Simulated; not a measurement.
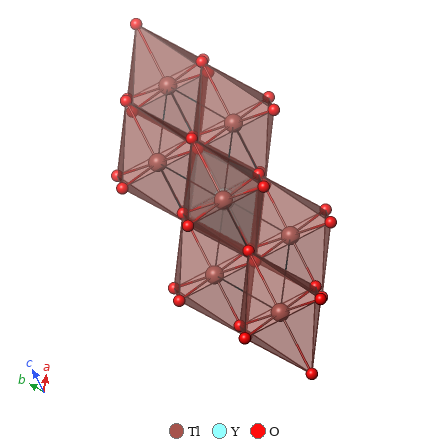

System: YTlO₂, space group R-3m (No. 166) (cell built by us, not taken from a database). The picture shows the cell.

Input file:
```
crystal:
  lattice:
    - [1.7272783899, 0.9972446434, 6.3771671459]
    - [-1.7272783899, 0.9972446434, 6.3771671459]
    - [0.0, -1.9944892868, 6.3771671459]
  atoms:
    - { symbol: Tl, position: [1.0, 0.0, 0.0] }
    - { symbol: "Y", position: [0.5, 0.5, 0.5] }
    - { symbol: O, position: [0.2244630114, 0.2244630114, 0.2244630114] }
    - { symbol: O, position: [0.7755369886, 0.7755369886, 0.7755369886] }
kpoints:
  mp_grid: { grid: [8, 8, 8] }
hamiltonian:
  xc: pbesol
scf:
  occupations: { method: fixed }
phonons:
  method: dfpt
  dielectric: true
  qpoints: [[0, 0, 0]]
  rigid_motions: translations
```

Run as:
```bash
dft run input.yaml --threads 2 --pin off --max-ram 2211MiB --backend cpu --events-out ev --progress --plain --runs-dir out
```

Method: Born effective charges by linear response at the zone centre, in units of the proton charge, Cartesian axes of the given cell; DFT, PBEsol, plane waves, PAW. Level: PBEsol, no spin polarisation.

- periodic directions: 3
- potentials: PAW
- wave cutoff: 420 eV
- k mesh: 8×8×8

Predict the mean Born effective charge of each atom. The cases: Tl; Y; O 1; O 2.

The largest in size is that of Y, 4.02 e, and the charges add up to 0.00 e. Tl is the most anisotropic: its diagonal components run from 1.68 to 2.68 e.

```json
{"atom": "Tl", "mean Born effective charge (e)": "2.01", "Born charge xx (e)": "1.678", "Born charge zz (e)": "2.679"}
{"atom": "Y", "mean Born effective charge (e)": "4.02", "Born charge xx (e)": "4.186", "Born charge zz (e)": "3.699"}
{"atom": "O 1", "mean Born effective charge (e)": "-3.02", "Born charge xx (e)": "-2.932", "Born charge zz (e)": "-3.189"}
{"atom": "O 2", "mean Born effective charge (e)": "-3.02", "Born charge xx (e)": "-2.932", "Born charge zz (e)": "-3.189"}
```

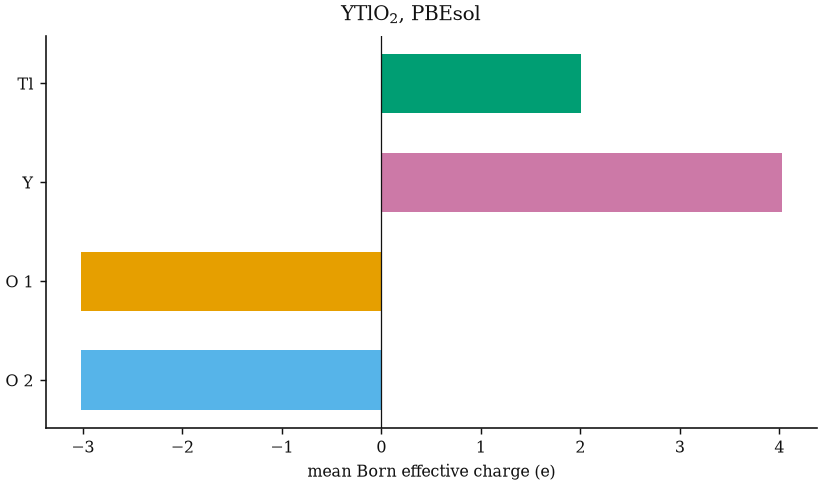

Caveats: field response not settled on the k mesh.

The PBEsol phonon run behind this took 2.9 min of wall time on 2 threads of Arm Neoverse V2, with a peak memory of 1.2 GiB. The host was shared with other jobs. The program was a development build.
